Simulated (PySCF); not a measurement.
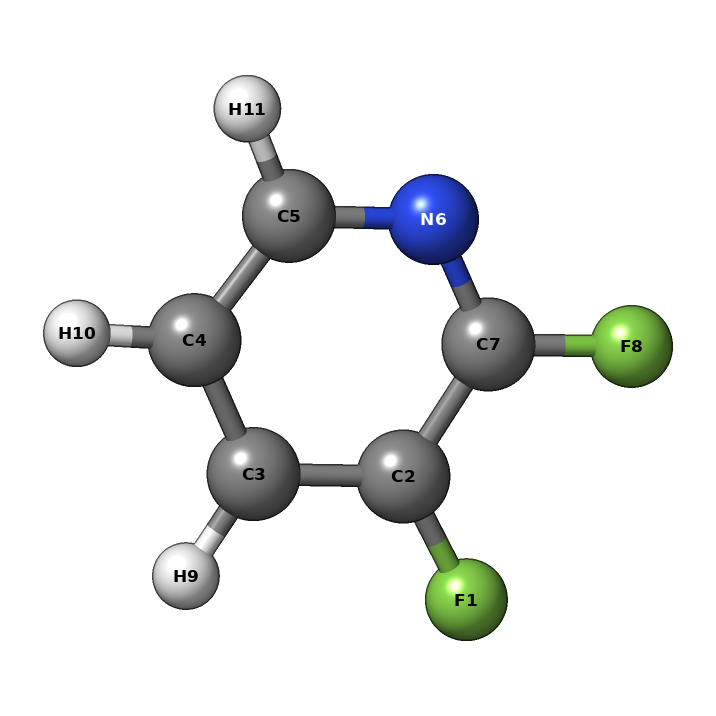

Every bond is drawn as one stick. The computed structure is the end point of a PBE0-D3(BJ)/def2-SVP optimisation. No frequency run is at hand to confirm it as a minimum. Computed with PBE0/pcSseg-1 (PySCF 2.14.0).

List the Mayer bond orders of F1–C2, C2–C3, C2–C7, C3–C4, C3–H9, C4–C5, C4–H10, C5–N6, C5–H11, N6–C7, C7–F8.

```tsv
bond	Mayer order	length (Å)
F1–C2	0.94	1.324
C2–C3	1.44	1.383
C2–C7	1.29	1.402
C3–C4	1.38	1.397
C3–H9	0.95	1.092
C4–C5	1.43	1.390
C4–H10	0.96	1.091
C5–N6	1.42	1.334
C5–H11	0.97	1.095
N6–C7	1.51	1.302
C7–F8	0.98	1.321
```

Time and hardware: the PBE0/pcSseg-1 NMR shielding run behind this (11 atoms in its input) took 13 s on one thread (processor not recorded).
